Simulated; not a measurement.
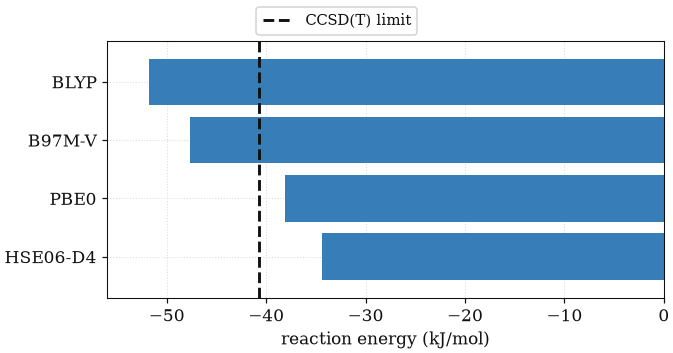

Electronic reaction energy of CH₆ClNSi (CN[SiH2]Cl) + HF (F) → CH₆FNSi (CN[SiH2]F) + HCl (Cl) (SMILES in brackets) at several levels (functionals in def2-TZVPP unless a basis is named), isolated molecules at PBE0-D4 triple-zeta geometries, minima by their frequencies, no zero-point or thermal terms. The line is frozen-core CCSD(T) at the basis limit (MP2 extrapolated from triple and quadruple zeta, plus CCSD(T) less MP2 in a smaller set). No dispersion term is added to BLYP and PBE0. The limit lies 4.1 kJ/mol from CCSD(T)/def2-TZVPP, so the line itself is uncertain by a part of that.

What do zero-point energy and temperature add?

Answer. Zero-point change −3.7 kJ/mol; at 298.15 K and 1 bar the CCSD(T) limit plus thermal terms gives an enthalpy of reaction of −45.2 and a free energy of −45.2 kJ/mol (harmonic PBE0-D4 modes, ideal gas).

What range do the values span, the line included?

Answer. From −51.8 kJ/mol (BLYP) to −34.4 kJ/mol (HSE06-D4).

Note: one conformer of each flexible molecule.
